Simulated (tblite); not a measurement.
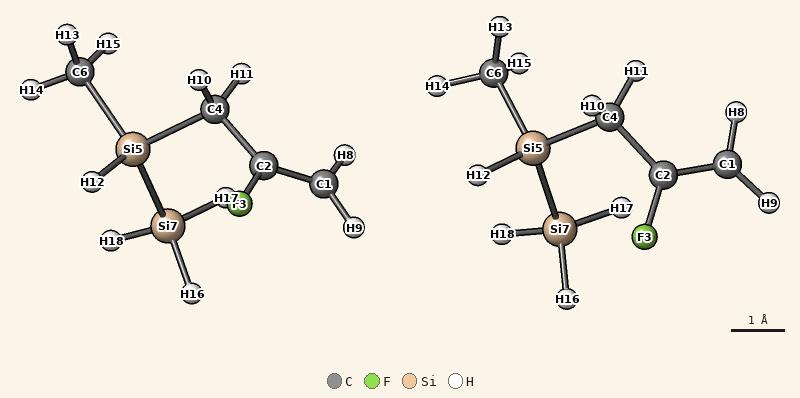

Two geometries of C$_{4}$H$_{11}$FSi$_{2}$, drawn at one scale. One is the start of a relaxation, the other its converged end. The picture is a ball-and-stick view, seen at a tilt.

Level of theory: GFN2-xTB geometry optimisation, gas phase (tblite 0.8.0). 

### Which geometry has the lower energy?

The left one is the relaxed one. The atom that moves furthest after the best rigid fit is H8 (0.90 Å). By element the largest moves are H 0.90 Å, F 0.88 Å, C 0.39 Å, Si 0.27 Å. Among the contacts that change: Si5–Si7 2.236 → 2.320 Å, C4–Si5 1.851 → 1.932 Å, Si5–C6 1.869 → 1.906 Å, C6–H14 1.120 → 1.086 Å. Among the angles between lasting bonds that change: C1–C2–C4 119.7° → 128.7°, H16–Si7–H17 113.5° → 106.5°, C6–Si5–Si7 106.2° → 113.2°. Among other motions, groups turn about C4–Si5 by about 25°, Si5–C6 by about 25°. The energy falls by 11.1 kcal/mol in 154 geometry steps. The run took 1.2 s on 1 thread of Arm Neoverse V1 (shared host).
